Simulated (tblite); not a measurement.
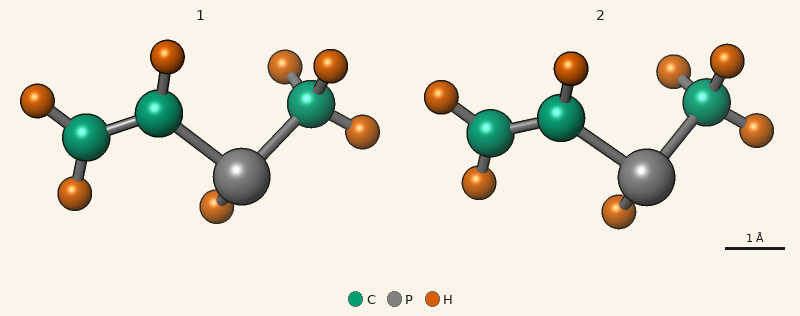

Two geometries of C3H7P, drawn at one scale. One is the start of a relaxation, the other its converged end. Style: ball-and-stick. Shown at a tilt.

Theory: tblite 0.8.0, GFN2-xTB geometry optimisation, gas phase. 

Question: Which of the two is the end point?

Answer: Structure 2 is the relaxed one. Over 59 geometry steps the energy falls by 2.09 kcal/mol. The largest move after the best rigid fit is that of an H atom, 0.36 Å. Largest moves by element: H 0.36 Å, P 0.20 Å, C 0.15 Å. Among the contacts that change: C–C 1.342 → 1.323 Å, C–P 1.839 → 1.857 Å, H–P 1.419 → 1.401 Å, C–P 1.834 → 1.817 Å. Bond angles that change, for instance: P–C–H 121.0° → 114.1°, C–C–P 120.2° → 125.3°, C–P–H 99.5° → 95.6°.

Cost: the GFN2-xTB geometry optimisation behind this (11 atoms in its input) needed 0.21 s of wall time on one thread of Arm Neoverse V1, with a peak memory of 0.17 GiB. The host was shared, so the time is rough.
